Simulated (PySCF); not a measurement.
Single-point calculation, with input and output: CHF2 (charge +1)

The run: single-point calculation of CHF2, charge +1, multiplicity 3. Method and program: UKS PBE-D4/def2-TZVPP (PySCF 2.14.0).

The geometry comes from this level: PBE0-D4/def2-TZVPP.

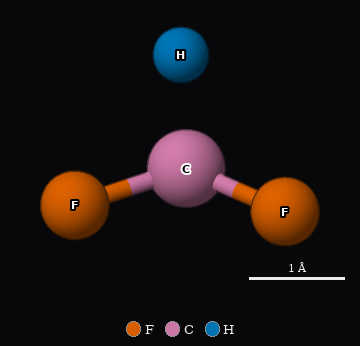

Figure 1. The structure (ball-and-stick view, seen at a tilt).

The input:
```python
import json, numpy as np
from pyscf import gto, scf, dft, mp, cc, lib
mol = gto.M(atom="""
F     -1.134848    -0.184438     0.025103
C     -0.020010     0.240572     0.444939
F      1.096966    -0.191925     0.038698
H     -0.011704     1.421940    -0.295001
""", basis='def2-TZVPP', charge=1, spin=2, verbose=3, max_memory=7000)
def mean_field(mol):
    mf = dft.UKS(mol, xc='pbe').density_fit()
    mf.grids.level = 3
    mf.disp = "d4"
    mf.conv_tol = 1e-9; mf.chkfile = None; mf.max_cycle = 100
    return mf
last = {}
def solved(mol):
    mf = mean_field(mol); mf.kernel(last.get('dm'))
    if not mf.converged: mf = mf.newton().run(mf.mo_coeff, mf.mo_occ).undo_soscf()
    for _ in range(2 if mol.verbose or not last else 0):   # follow an internal instability downhill
        mo, _, stable, _ = mf.stability(return_status=True)
        if stable: break
        mf.kernel(mf.make_rdm1(mo, mf.mo_occ))
        if not mf.converged: mf = mf.newton().run(mf.mo_coeff, mf.mo_occ).undo_soscf()
    assert mf.converged
    last['dm'] = mf.make_rdm1()
    return mf
out = {}
def energy(mol, gradient=False):
    mf = out['mf'] = solved(mol)
    e = mf.e_tot
    out.update(e=e, ref=mf.e_tot)
    if not gradient: return e
    return e, mf.nuc_grad_method().kernel()
print('Total energy: %.8f Eh' % energy(mol))
mf = out.pop('mf')
out['s2'] = mf.spin_square()[0]
out['dipole'] = mf.dip_moment(unit='Debye').tolist()
out['x'] = mol.atom_coords(unit='angstrom').tolist()
json.dump(out, open('result.json', 'w'))
```

Command:
```bash
OMP_NUM_THREADS=4 python input.py
```

What the program printed:
```
WARN: HOMO -0.171090994754152 >= LUMO -0.313481650716181
WARN: HOMO -0.605923454326881 >= LUMO -0.646537039534241
WARN: HOMO -0.565643745778708 >= LUMO -0.633252474108495
WARN: HOMO -0.540531624719147 >= LUMO -0.600839622259883
WARN: HOMO -0.544665037447956 >= LUMO -0.59885966383661
WARN: HOMO -0.543502282001803 >= LUMO -0.59879611186275
WARN: HOMO -0.543798013372591 >= LUMO -0.598732398032329
WARN: HOMO -0.543891727848987 >= LUMO -0.598771968982287
WARN: HOMO -0.543914147705035 >= LUMO -0.59877874971583
WARN: HOMO -0.543910018646226 >= LUMO -0.598765538838151
WARN: HOMO -0.543910756257674 >= LUMO -0.598765793212134
WARN: HOMO -0.543909831069737 >= LUMO -0.598765459074173
converged SCF energy = -237.682926180488  <S^2> = 2.0024824  2S+1 = 3.0016545
<class 'pyscf.df.df_jk.DFUKS'> wavefunction is stable in the internal stability analysis
Total energy: -237.68292618 Eh
WARN: System has nonzero charge 1; the dipole moment is origin-dependent.
Location of origin: [0. 0. 0.]
Dipole moment(X, Y, Z, Debye): -0.08167,  2.21760,  0.30733
```

Summary:

| quantity | value |
| --- | --- |
| outcome | converged |
| total energy | −6467.6819 eV |
| ⟨S²⟩ | 2.002 |
| SCF solution under orbital rotations | stable |
| hardware | 4 threads of AMD EPYC (Zen 3), 189 GiB of memory available, shared host |
| wall time | 1.9 min (CPU time 4.9 min) |
| peak memory | 1.7 GiB |
